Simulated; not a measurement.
C5H10N (charge +1)

```yaml
atoms:
  - { symbol: C, position_ang: [-2.0840, -2.4513, -0.0032] }
  - { symbol: C, position_ang: [-1.8728, -2.2994, -1.3159] }
  - { symbol: C, position_ang: [-1.1394, -1.1287, -1.9057] }
  - { symbol: C, position_ang: [-0.5640, -0.5043, 0.4679] }
  - { symbol: C, position_ang: [-1.5864, -1.4813, 1.0366] }
  - { symbol: N, position_ang: [-1.0307, -0.0146, -0.8890] }
  - { symbol: H, position_ang: [-2.6541, -3.3140, 0.3523] }
  - { symbol: H, position_ang: [-2.2392, -3.0378, -2.0340] }
  - { symbol: H, position_ang: [-0.1123, -1.3833, -2.2164] }
  - { symbol: H, position_ang: [-1.6579, -0.7166, -2.7853] }
  - { symbol: H, position_ang: [-1.9538, 0.4303, -0.7833] }
  - { symbol: H, position_ang: [-0.3999, 0.7183, -1.2385] }
  - { symbol: H, position_ang: [0.4101, -0.9846, 0.2955] }
  - { symbol: H, position_ang: [-0.4144, 0.3778, 1.1056] }
  - { symbol: H, position_ang: [-1.1108, -2.0257, 1.8691] }
  - { symbol: H, position_ang: [-2.4361, -0.9416, 1.4951] }
```

Geometry: B3LYP/def2-SVP.

Level of theory: isolated molecule in a Gaussian basis; Kohn-Sham density functional theory, functional PBE0.

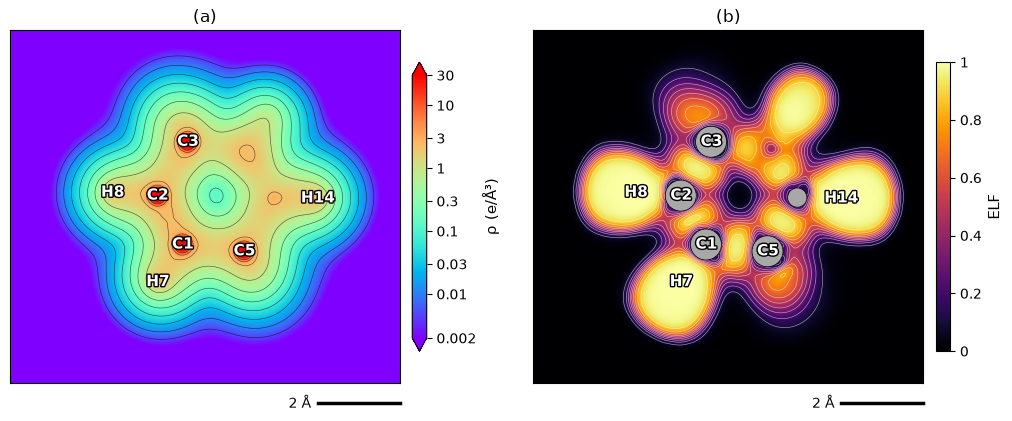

Figure 1. (a) total electron density; (b) ELF on the plane of atoms C2, C1 and H7. Grey discs cover the atomic cores in the ELF map.

What does the map show?

The section cuts through C and H sites. C–C (1.34 Å): the density is about 2.3 e/Å³ at the midpoint; the ELF peaks at about 0.95 between the atoms: a short, multiple covalent bond. C–C (1.50 Å): ρ at the midpoint is about 1.7 e/Å³; the ELF peaks at about 0.95 between the atoms; a shared electron pair. C–H (1.09 Å): ρ is about 2 e/Å³ halfway; the ELF climbs to about 1 towards the hydrogen, as it does in any bond to H (an ordinary covalent bond to hydrogen).

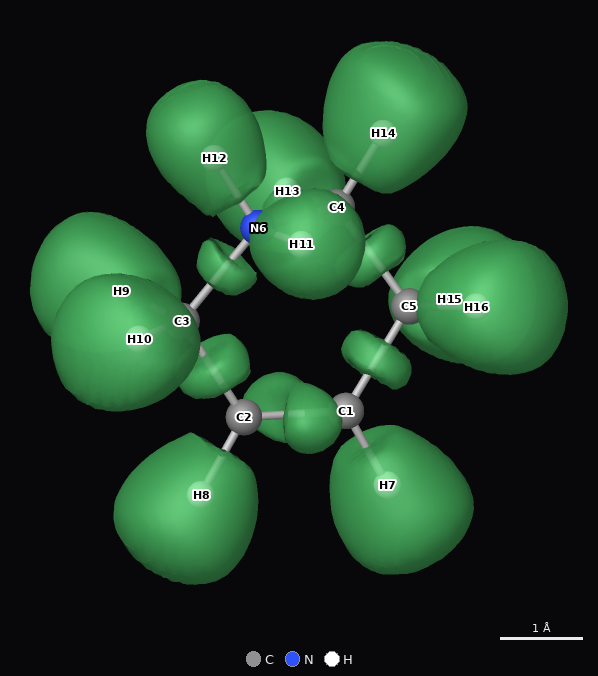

Figure 2. Isosurface of the electron localisation function at 0.8 (green), seen at an oblique angle. Core shells and regions of very low density are left out.

What do the ELF domains correspond to?

The ELF exceeds this value in four regions between bonded C–C atoms (shared pairs), two regions between bonded C–N atoms (shared pairs) and ten regions around hydrogen nuclei. Profiles from the grid: C–N (1.51 Å): the ELF peaks at about 0.95 between the atoms (localised, covalent bonding).

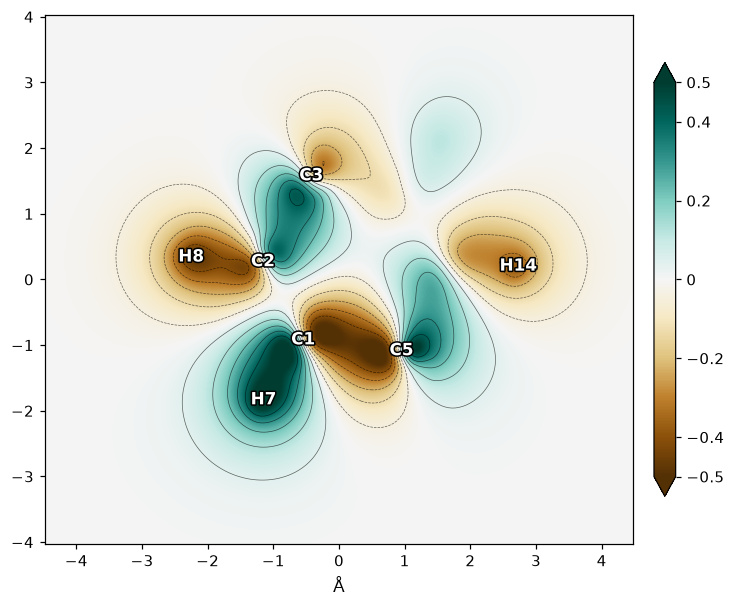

Figure 3. The HOMO−1 on the plane of atoms C2, C1 and H7 (values in Å⁻³ᐟ²; the overall sign is arbitrary).

Describe this orbital and give its energy.

It lies mainly on C1 (about 20 %), C5 (about 15 %), C2 (about 15 %), H7 (about 10 %), C4 (about 10 %) and H8 (about 10 %). Its energy is −14.23 eV.

Run time: the run behind this (16 atoms in its input) needed 4.5 s (wall time) on 4 threads of Arm Neoverse V1. The command was `dft run input.yaml --threads 4 --pin off --max-ram 7830MiB --events-out events.jsonl --progress --plain --runs-dir runs`. The host was shared, and the program was a development build.
